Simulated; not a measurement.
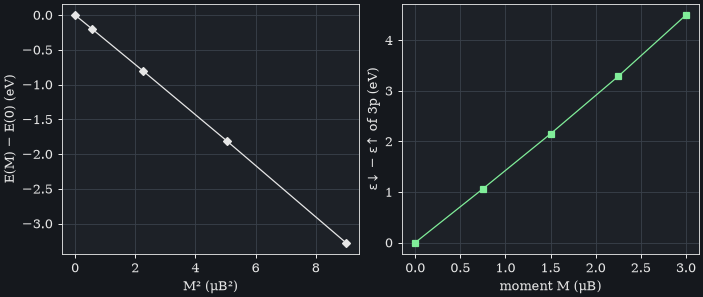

For Ar³⁺ in [Ne] 3s2 3p3, the spin moment of the 3p shell is fixed at a series of values. Level of theory: scalar-relativistic Kohn-Sham, PBEsol, spin-polarised, spherical densities, finite nucleus. Computed with the in-house radial solver. The plot shows the energy and the exchange splitting.

Question: What is the spin-polarisation energy, and which exchange integral follows?

Answer: The energy falls with the moment, to −3.27 eV at M = 3 μB, the largest moment run, in line with Hund's first rule (at fractional spins the functional's fractional-spin error adds to the fall). A fit E = −I M²/4 gives an exchange integral I of about 1.4 eV, and the exchange splitting grows nearly in proportion to M, to 4.50 eV (1.5 eV per μB).

Run times: 5 timed runs behind this took 0.08 s of wall time each, on one thread (processor not recorded).
